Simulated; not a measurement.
# PtSSe/PtSSe (1T bilayer): band gap by G0W0 on HSE06

Wanted: the fundamental gap of PtSSe/PtSSe (1T bilayer) with a many-body correction, and what it costs.

Main program and level: unnamed code; HSE06, then G0W0 on it, plane waves, PAW.

### 1. Set-up

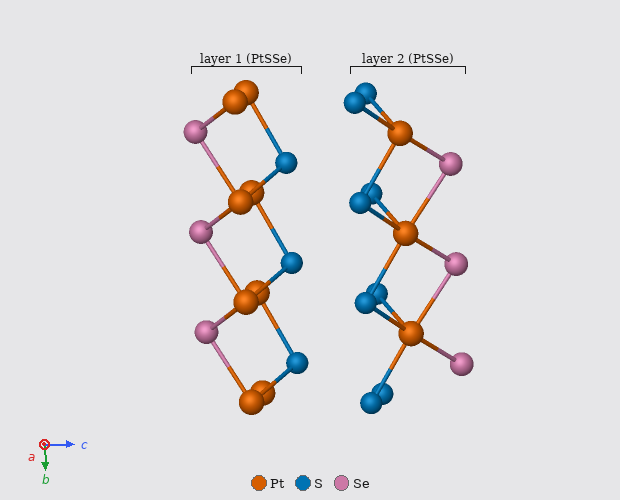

The starting structure, seen from the side, with the c axis across the page (platinum orange, sulfur blue, selenium pink). 1×3×1 cells are drawn. Bonds to atoms that aren't drawn are left out. Some periodic images of atoms are drawn too.

The cell holds 6 atoms: 2 Pt, 2 S and 2 Se. Its edges and angles: a = 3.594 Å, b = 3.594 Å, c = 38.100 Å, α = 90.0°, β = 90.0°, γ = 120.0°. Regions: layer 1 (PtSSe), 3 atoms (1 Pt, 1 S and 1 Se); layer 2 (PtSSe), 3 atoms (1 Pt, 1 S and 1 Se). Vacuum lies along c.

The structure was relaxed with PBEsol-D3(BJ). The runs that relaxed it are not among those shown. Spin-orbit coupling is left out unless a step names it. The Coulomb interaction is cut off across the vacuum.

### 2. The starting point: HSE06

HSE06 mixes in a quarter of exact exchange at short range. Exchange couples all pairs of k points, which makes a full band path dear, so levels are read on the mesh and at chosen points.

This step: DFT, HSE06, plane waves, PAW; PAW set soft_1.

Input file input.yaml:

```yaml
crystal:
  lattice:
    - [3.5939179393, 0.0, 0.0]
    - [-1.7969589697, 3.1124242346, 0.0]
    - [0.0, 0.0, 38.1]
  atoms:
    - { symbol: Pt, position: [0.0, 0.0, 0.4376916655] }
    - { symbol: S, position: [0.3333333333, 0.6666666667, 0.469094015] }
    - { symbol: Se, position: [0.6666666667, 0.3333333333, 0.4024793066] }
    - { symbol: Pt, position: [0.6666666667, 0.3333333333, 0.5623057712] }
    - { symbol: S, position: [0.0, 0.0, 0.5311928772] }
    - { symbol: Se, position: [0.3333333333, 0.6666666667, 0.5975206934] }
  periodic: [true, true, false]
kpoints:
  mp_grid: { grid: [6, 6, 1] }
  band_path:
    path:
      - [0.0, 0.0, 0.0]
      - [0.5, 0.0, 0.0]
      - [0.3333333333, 0.3333333333, 0.0]
      - [0.0666666667, 0.0666666667, 0.0]
      - [0.2666666667, 0.2666666667, 0.0]
      - [0.1, 0.1, 0.0]
    npoints: 1
hamiltonian:
  xc: hse06
  pseudopotentials: { kind: paw, paw: { folder: soft_1 } }
scf:
  occupations: { method: fixed }
  n_extra_bands: 6
output:
  eigenvalues: true
```

Command:

```console
$ dft run input.yaml --threads 8 --pin off --max-ram 17510MiB --backend cpu --events-out ev --progress --plain --runs-dir out
```

Numbers of over 12 decimals in the logs are rounded to 6 here.

What it wrote:

```text
scf.n_extra_bands = 6 over 40 filled bands (N_el = 80.0): the run solves 46 bands
Engine: dft, aarch64-unknown-linux-gnu
Pseudopotentials: kind: paw
Pseudopotential: Pt, paw, valence charge 18, recommended cutoff 420 eV (normal), soft_1/Pt.paw
Pseudopotential: S, paw, valence charge 6, recommended cutoff 420 eV (normal), soft_1/S.paw
Pseudopotential: Se, paw, valence charge 16, recommended cutoff 420 eV (normal), soft_1/Se.paw
Functional definition: HSE06
  parameter a = 0.25
  parameter omega = 0.11/bohr
  exchange = pbe_x - a*pbe_x_sr(omega) + a*exact_x_sr(omega)
  correlation = pbe_c
davidson cushion auto → on  (no smearing: the cushion is to keep the highest requested band from converging to the state above it; pin scf.eigensolver.cushion to override)
Crystal: 6 atoms, lattice volume = 426.179 Å³
Basis set: ecut = 420 eV, 8191 PW (Γ)
Bands: 46, of which v1, the nominal top of the filled ones, is band 40 counted from 1 (39 counted from 0)
Symmetry: 6 space group operations
Space group: P3m1 (ITA 156), of the structure as read, at distance tolerance 7.5e-5 Å
k-points: 7 of 36 (time reversal used)
Non-local potential: Pt, projectors of the file, l = 0: 3, l = 1: 2, l = 2: 2, l = 3: 1
Non-local potential: S, projectors of the file, l = 0: 2, l = 1: 2, l = 2: 1
Non-local potential: Se, projectors of the file, l = 0: 2, l = 1: 2, l = 2: 3, l = 3: 1
PAW form: soft (Blöchl's): semilocal exchange-correlation on the pseudo side does not see the compensation charge
PAW frozen core: Pt, regenerated for the run's functional, and the local potential with it (the file was generated under x = pbe(κ = 0.804, μ = 0.219515), c = pbe(β = 0.066725))
PAW frozen core: S, regenerated for the run's functional, and the local potential with it (the file was generated under x = pbe(κ = 0.804, μ = 0.219515), c = pbe(β = 0.066725))
PAW frozen core: Se, regenerated for the run's functional, and the local potential with it (the file was generated under x = pbe(κ = 0.804, μ = 0.219515), c = pbe(β = 0.066725))
PAW one-centre angular grid: Pt, 590 points (default); XC on 64 Gauss nodes
PAW one-centre angular grid: S, 110 points (default); XC on 64 Gauss nodes
PAW one-centre angular grid: Se, 590 points (default); XC on 64 Gauss nodes
Initial density: superposition of atomic densities (neutral atoms: chi_scale 0, normalization atom)
Initial wavefunctions: pseudopotential atomic-orbital guess
Functional: x = pbe(κ = 0.804, μ = 0.219515), c = pbe(β = 0.066725), warm-up for x = pbe(κ = 0.804, μ = 0.219515) + 0.25 (exact − pbe) at short range (hse, ω = 0.207870 Å⁻¹), c = pbe(β = 0.066725); HSE06 as pw.x's `hse` composes it (authors' and Libxc's form: `xc: wpbeh`)
iter 1 solved again at ethr=1.38e-2 eV; its pass at ethr=1.00e-1 eV (dr2=1.10e1 eV) is discarded
SCF iter   1: F=—  HF=-37795.778438 eV  |F-HF|=—  |Δ(HF+E_count)|=         —  Δρ=4.73e-2  dr2=1.13e1  ethr=1.38e-2  ⟨swp⟩=3.4  Hψ=1690  notcnv=0
preconditioner: auto → none  [insulator: Δε(μ)=1.386 eV  Ē_g=8.483 eV  n_scr=54 (ndim 8)  ℏωp=11.9 eV  f_vac=0.710]
SCF iter   2: F=—  HF=-37797.874446 eV  |F-HF|=—  |Δ(HF+E_count)|=    2.10e0  Δρ=4.83e-2  dr2=2.71e1  ethr=1.38e-2  ⟨swp⟩=4.3  Hψ=908  notcnv=0  defer=3  recentre
SCF iter   3: F=—  HF=-37794.473627 eV  |F-HF|=—  |Δ(HF+E_count)|=    3.40e0  Δρ=1.81e-2  dr2=1.08e1  ethr=1.38e-2  ⟨swp⟩=3.9  Hψ=842  notcnv=0  defer=3
iter 4 solved again at ethr=9.62e-4 eV; its pass at ethr=1.34e-2 eV (dr2=7.70e-1 eV) is discarded
SCF iter   4: F=—  HF=-37793.730368 eV  |F-HF|=—  |Δ(HF+E_count)|=   7.43e-1  Δρ=1.36e-2  dr2=7.84e-1  ethr=9.62e-4  ⟨swp⟩=3.6  Hψ=1456  notcnv=0  defer=4
SCF iter   5: F=—  HF=-37793.859063 eV  |F-HF|=—  |Δ(HF+E_count)|=   1.29e-1  Δρ=1.10e-2  dr2=2.65e0  ethr=9.62e-4  ⟨swp⟩=4.7  Hψ=802  notcnv=0  defer=2  recentre
SCF iter   6: F=—  HF=-37793.674137 eV  |F-HF|=—  |Δ(HF+E_count)|=   1.85e-1  Δρ=5.79e-3  dr2=1.80e-1  ethr=9.62e-4  ⟨swp⟩=3.4  Hψ=743  notcnv=0  defer=1
SCF iter   7: F=—  HF=-37793.663095 eV  |F-HF|=—  |Δ(HF+E_count)|=   1.10e-2  Δρ=2.00e-3  dr2=1.34e-2  ethr=2.25e-4  ⟨swp⟩=3.1  Hψ=727  notcnv=0
SCF iter   8: F=—  HF=-37793.663106 eV  |F-HF|=—  |Δ(HF+E_count)|=   1.08e-5  Δρ=9.30e-4  dr2=2.17e-2  ethr=1.67e-5  ⟨swp⟩=4.1  Hψ=852  notcnv=0
[...]
SCF 1 stopped early in 11 iterations: F = -37793.661458 eV  dr2 = 1.72e-5
  greatest PAW one-centre occupation: 1.000 electrons in one spin orbital (limit 2), on the Pt atom at site 3 (counted from 0), in its partial waves of l = 0
Initial density: handed on by an earlier stage of this run
Initial wavefunctions: those handed on with the density
Functional: x = pbe(κ = 0.804, μ = 0.219515) + 0.25 (exact − pbe) at short range (hse, ω = 0.207870 Å⁻¹), c = pbe(β = 0.066725); HSE06 as pw.x's `hse` composes it (authors' and Libxc's form: `xc: wpbeh`)
Exchange kernel: α = 0.2500, screened, ω = 0.2079 Å⁻¹, Wigner–Seitz truncation, v(0) = 1046.2900 eV·Å³, q-mesh 6×6×1, nearest image of the exchange supercell L = 21.56 Å, pair-density grid 18×18×180, without the augmentation charges, whose exchange is taken in its separable form by FFT convolution over the k-point mesh (sized by the pseudopotential files, 24×24×256 at the most), smooth part of the exact exchange by density-matrix convolution
Frozen-core exchange: fock
[...]
preconditioner: auto → none  [insulator: Δε(μ)=1.377 eV  Ē_g=9.801 eV  n_scr=54 (ndim 8)  ℏωp=11.9 eV  f_vac=0.714]
[...]
SCF iter   5: F=—  HF=-37802.069711 eV  |F-HF|=—  |Δ(HF+E_count)|=   2.96e-2  Δρ=7.08e-4  dr2=7.66e-4  ethr=2.15e-7  ⟨swp⟩=6.1  Hψ=1381  notcnv=0  defer=1
SCF iter   6: F=—  HF=-37802.069495 eV  |F-HF|=—  |Δ(HF+E_count)|=   2.16e-4  Δρ=2.24e-4  dr2=3.10e-4  ethr=2.15e-7  ⟨swp⟩=3.0  Hψ=882  notcnv=0
SCF iter   7: F=—  HF=-37802.070675 eV  |F-HF|=—  |Δ(HF+E_count)|=   1.18e-3  Δρ=2.23e-4  dr2=1.80e-4  ethr=1.19e-7  ⟨swp⟩=5.1  Hψ=1120  notcnv=0  defer=2
SCF iter   8: F=-37802.070631 eV  HF=-37802.070634 eV  |F-HF|=3.58e-6  |Δ(HF+E_count)|=   4.08e-5  Δρ=3.14e-5  dr2=2.00e-5  ethr=1.19e-7  ⟨swp⟩=3.0  Hψ=810  notcnv=0
SCF 2 stopped early in 8 iterations: F = -37802.070631 eV  dr2 = 2.00e-5
hybrid outer 1: dexx = +3.723e-2 eV, tail = 2.40e-4 eV
Exchange kernel: α = 0.2500, screened, ω = 0.2079 Å⁻¹, Wigner–Seitz truncation, v(0) = 1046.2900 eV·Å³, q-mesh 6×6×1, nearest image of the exchange supercell L = 21.56 Å, pair-density grid 18×18×180, without the augmentation charges, whose exchange is taken in its separable form by FFT convolution over the k-point mesh (sized by the pseudopotential files, 24×24×256 at the most), smooth part of the exact exchange by density-matrix convolution
Frozen-core exchange: fock
SCF iter   1: F=—  HF=-37802.071060 eV  |F-HF|=—  |Δ(HF+E_count)|=         —  Δρ=6.15e-5  dr2=1.82e-5  ethr=1.50e-6  ⟨swp⟩=3.1  Hψ=746  notcnv=0
preconditioner: auto → none  [insulator: Δε(μ)=1.434 eV  Ē_g=9.823 eV  n_scr=54 (ndim 8)  ℏωp=11.9 eV  f_vac=0.714]
SCF iter   2: F=—  HF=-37802.071064 eV  |F-HF|=—  |Δ(HF+E_count)|=   3.95e-6  Δρ=2.44e-5  dr2=2.03e-5  ethr=1.72e-8  ⟨swp⟩=4.3  Hψ=1083  notcnv=0
iter 3 solved again at ethr=1.50e-9 eV; its pass at ethr=1.72e-8 eV (dr2=1.20e-6 eV) is discarded
SCF iter   3: F=—  HF=-37802.071063 eV  |F-HF|=—  |Δ(HF+E_count)|=   1.34e-6  Δρ=1.46e-5  dr2=1.80e-6  ethr=1.50e-9  ⟨swp⟩=3.1  Hψ=1458  notcnv=0
SCF iter   4: F=—  HF=-37802.071066 eV  |F-HF|=—  |Δ(HF+E_count)|=   3.31e-6  Δρ=1.10e-5  dr2=4.12e-7  ethr=1.50e-9  ⟨swp⟩=4.3  Hψ=914  notcnv=0  defer=10
SCF iter   5: F=-37802.071066 eV  HF=-37802.071066 eV  |F-HF|=1.63e-8  |Δ(HF+E_count)|=   6.54e-8  Δρ=1.97e-6  dr2=4.54e-8  ethr=4.24e-10  ⟨swp⟩=3.6  Hψ=764  notcnv=0  defer=2
SCF 3 converged in 5 iterations: F = -37802.071066 eV  dr2 = 4.54e-8
hybrid outer 2: dexx = +5.128e-6 eV, tail = 2.24e-7 eV, Δε = 5.23e-3 eV (about 2.23e-4 eV left of the loop's levels)
NSCF: frozen V_eff on 6 k-points
hybrid SCF converged: 2 outer / 13 inner (+11 warm-up), last move |dexx| = 5.13e-6 eV, tail = 2.24e-7 eV
Stability not checked: this state was not tested for a lower state beside it, because the functional holds exact exchange (a hybrid, or Hartree-Fock), whose exchange loop this test does not read (fock_operator; see scf.lower_state_search)
Free energy (F): -37802.071067 eV
Frozen-core exchange: fock
Harris-Foulkes:  -37802.071067 eV  (|F-HF|=1.63e-8)
Internal energy: -37802.071067 eV  (E = F + TS)
E sigma→0 (E₀):  -37802.071067 eV
Fermi energy:    -5.405659 eV
--- Per-component energies (eV) ---
  E_band       = -2840.008134
  E_kinetic    = 1624.230169
  E_local      = -330816.723340  (includes V_loc(G=0)·N_el)
  E_nonlocal   = -233.383085
  E_hartree    = 164352.144717
  E_xc         = -652.444718
  E_vxc        = -709.387100  (∫ρ·V_xc dr)
  E_exx        = -286.700761  (= α·E_x^exact, valence–valence)
  E_paw        = -24321.810759  (= ΣΔE_a)
  E_vpaw       = -835.623768  (= ΣTr[D̂ρ^β])
  E_aug_tail   = 0.001500  (compensation charges beyond the density's cutoff)
  E_ewald      = 152539.000128
  E_core_change = -6.384919  (= ΣΔE_core)
  E_smearing   = -0.000000  (= −TS)
  E_closure    = -0.000000  (closes the sum)
  Σ components = -37802.071067   (vs F -37802.071067, Δ=7.28e-12)
--- Band table (eV; the first three rows and the last of 7) ---
  k-point 0: bands = [... 36 lower, -6.4589, -6.1129, -6.1129, -5.5151, -2.4141, -2.4141, -2.0187, -2.0187, ... 2 higher]
  k-point 1: bands = [... 36 lower, -6.5739, -6.5462, -6.1927, -5.4057, -3.6001, -3.2772, -2.8021, -2.3187, ... 2 higher]
  k-point 2: bands = [... 36 lower, -7.4712, -7.0835, -6.9893, -6.5536, -3.6610, -2.9873, -2.8885, -2.3068, ... 2 higher]
  k-point 6: bands = [... 36 lower, -7.7432, -7.6630, -7.2923, -7.0456, -3.9702, -3.6350, -3.2345, -2.6256, ... 2 higher]
  the weakly bound empty levels are not read free of the cell's end (exact_exchange)
```

It took 2.3 min on 8 threads of Arm Neoverse V1, shared host; peak memory 7.3 GiB; 17 min of CPU time.

In the SCF lines HF is the Harris–Foulkes energy and dr2 the Hartree energy of the density residual, in eV; the loop may stop once dr2 is under the threshold and the program's other checks hold. Hψ counts applications of the Hamiltonian.

This step gave:

```yaml
gap: 1.122 eV
valence_top_at: k = (0.067, 0.067, 0.000)
conduction_bottom_at: k = (0.267, 0.267, 0.000)
least_direct_gap: 1.806 eV
cell_height: 38.1 Å
thickness_between_outer_atoms: 7.431 Å
ionisation_potential_top_face: 5.258 eV
electron_affinity_top_face: 4.136 eV
exact_exchange_fraction: 0.25
```

The gap is indirect, with the least direct gap 0.68 eV higher.

(Part 1 of 2 ends here.)

[Paths, hosts, dates, memory and timing lines, banners, echoed tables and standing remarks are left out of the program output.]

[Logs are printed without paths, hosts, clocks, repeated set-up lines and the standing remarks that a program may print on its own settings, such as how far it seeks lower states.]

[Runs of the session that timed out or met a known fault of the program may be left out.]

[Cells called generated may have been cut or substituted from an entry of the Crystallography Open Database or the Materials Project.]

[Hosts, paths, dates, database ids (printed as entryN), source tags and the programs' standing remarks are cut or masked in the printed files.]
